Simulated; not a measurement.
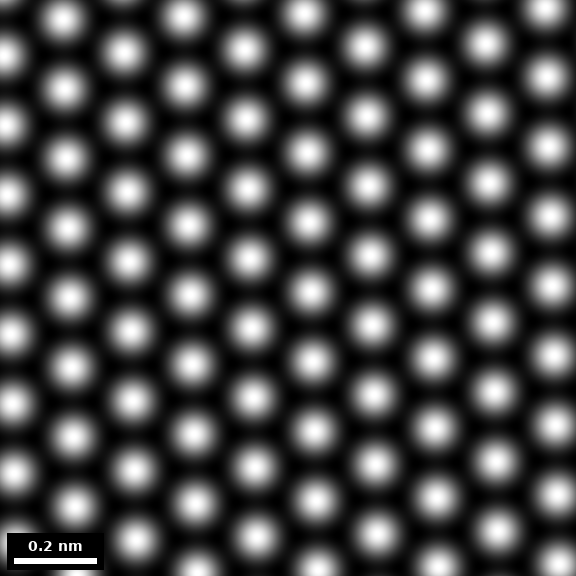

Z-contrast image of Au (Fm-3m, No. 225) along [111]. The image is simulated as a sum over atoms of Z^1.7, blurred by a 0.89 Å probe (no channelling). Atomic positions: a calculation's starting geometry.

**Describe what the image shows.**

The columns repeat on a hexagonal net with a repeat of 1.69 Å (plane group p6mm). All columns are alike (Au). The shortest distance between visible columns is 1.69 Å in projection. Along the beam the structure repeats every 7.18 Å (by the cell; the image doesn't show it).

A run of the PBE single point with spin-orbit coupling behind this needed 38 s of wall time on 4 threads (processor not recorded). The program was a development build.
